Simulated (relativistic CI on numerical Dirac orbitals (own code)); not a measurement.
```
atom Os  Z=76  charge=7  electrons=69
nucleus A=192  rms_radius_fm=5.4126
hamiltonian dirac-coulomb  breit=on  qed=on  c_scale=1
orbitals kli  potential=per-configuration
slater_scale 0.8
correlation none
mixing on
configurations
  [Xe] 4f14 5d
  [Kr] 4d10 4f14 5s2 5p5 5d2
end
absorption O2,3 T=80 lorentz=1.5 gauss=0.3
crystal_field Td 10Dq=-21200
```

Multiplet model: relativistic Dirac–Coulomb–Breit theory, one configuration a step, Slater integrals scaled by 0.8, 80 K, Voigt broadening (Lorentzian 1.5 eV, Gaussian 0.3 eV full widths), computed with a radial Dirac CI code. Dichroism is for the ground state at zero temperature, magnetised by an exchange field of 10 meV on Sz.

The O₂,₃ X-ray absorption spectrum that results, with the strongest transitions as sticks:

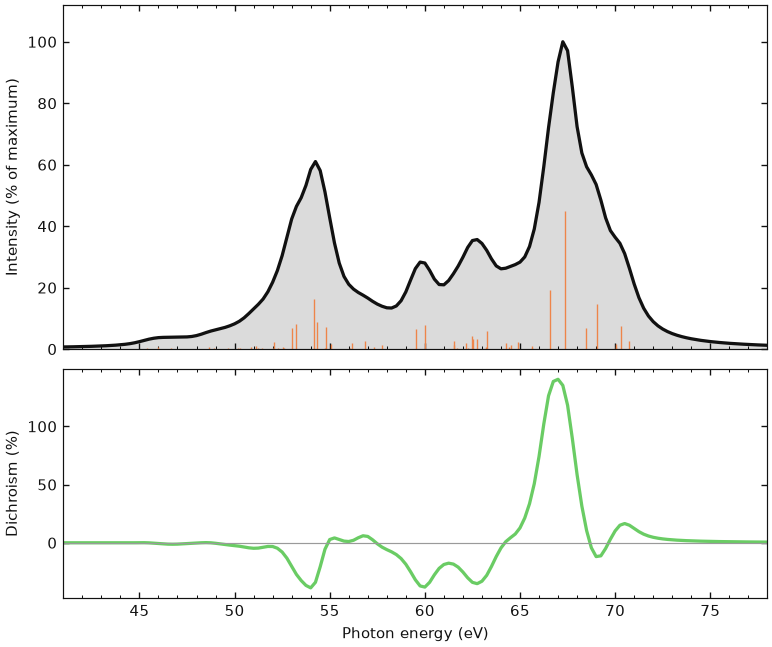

The main maxima lie at 54.2 eV (61), 59.8 eV (28), 62.7 eV (36) and 67.3 eV (100), heights in % of the largest; the centroid is at 62.1 eV. The ground state has S = 0.50. The circular dichroism (Δm = −1 less Δm = +1) is largest at 67.0 eV, 140 % of the isotropic maximum. The magnetised ground state has ⟨Lz⟩ = 0.94 and ⟨Sz⟩ = −0.47.

Known limits: free-ion energies, so absolute edge positions are off by a few eV from solids; core and valence shell share one n, so the strongest features autoionise and are far broader and can lie several eV off in experiment.
